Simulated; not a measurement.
```xyz
8
charge 0, multiplicity 1
B    -0.5956    0.9296   -0.7906
Si    0.3699   -1.2375    0.5365
C     0.2994    0.4630    0.3327
H    -1.1868    0.1200   -1.4560
H    -0.7409    2.0920   -1.0472
H     0.8608    1.1384    0.9708
H    -0.3982   -2.1467   -0.3375
H     1.1684   -1.9573    1.5607
```

Work out the structure from the coordinates.

It has 8 atoms: 1 carbon, 5 hydrogen, 1 boron and 1 silicon (CH₅BSi). This geometry has Cs symmetry. All atoms lie on one plane. Coordination: 1 B trigonal planar; 1 Si trigonal planar; 1 C trigonal planar.

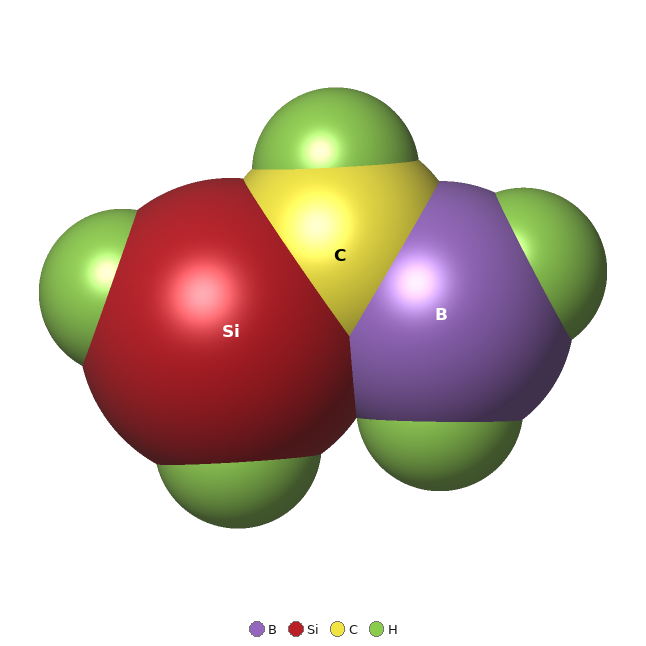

(Drawn from a calculation with the program.)

Cost: the CCSD(T)/def2-TZVPP run behind this (8 atoms in its input) needed 21 s of wall time on 2 threads of Arm Neoverse V1. The host was shared, and the program was a development build.
